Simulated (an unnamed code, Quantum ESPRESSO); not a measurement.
# 2H-WTe2, 1 layer, rectangular cell: the energy at a withheld member of a series

Method. Quantum ESPRESSO 7.5, PBE, GBRV ultrasoft. Cell and atoms are first relaxed; each strained cell is then held, the other axis too, and the atoms relax in it. A periodic run with 15 Å of vacuum in the starting cell gives the vacuum levels, and bands follow along a path. The series steps strain along the second axis. Energies count from the lowest.

| strain along the second axis | energy (eV) |
| --- | --- |
| -4 % | 0.1123 |
| -3 % | 0.0628 |
| -2 % | 0.0283 |
| -1 % | 0.0076 |
| 0 % | 0.0000 |
| 1 % | 0.0045 |
| 2 % | 0.0203 |
| 3 % | 0.0466 |

One more run was made and is withheld. What is the energy at 4 %?

**Fit.** The rows at 2 % and 3 % give a slope of (0.0466 − (0.0203))/(3 − (2)) = 0.0263, so a straight line gives 0.0729 eV. A parabola through these and the row at 1 % gives 0.0834 eV.

What the calculation gave: 0.0829 eV. The line misses by −0.0100 and the parabola by +0.0005 eV. The parabola does better.

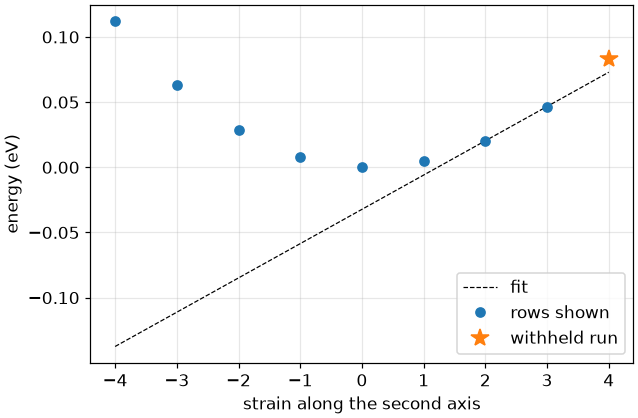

The rows shown, the fit and the withheld run.

**Limits.** Semilocal gaps are too small; the 1×1 cell can't ripple over many cells under compression as a free sheet would. No spin-orbit coupling.

Measured cost of this study's runs, whether or not they are used above (PBE, Te2W, 6 atoms), all on 4 MPI ranks of Arm Neoverse V1, shared host:

| program | run | k-mesh | cutoff | runs | wall time |
| --- | --- | --- | --- | --- | --- |
| Quantum ESPRESSO's pw.x | relaxation of atoms | 8×6×1 | 50 Ry | 9 | 1.8 to 8 min each |
| Quantum ESPRESSO's pw.x | SCF | 8×6×1 | 40 Ry | 9 | 69 s to 1.7 min each |
| Quantum ESPRESSO's pp.x | post-processing | – | – | 9 | 1.3 to 1.4 s each |
| Quantum ESPRESSO's pw.x | bands at fixed density | – | 40 Ry | 9 | 96 s to 1.8 min each |

Each time is that of one step. Some steps read the files of earlier runs, which need not all be listed here.
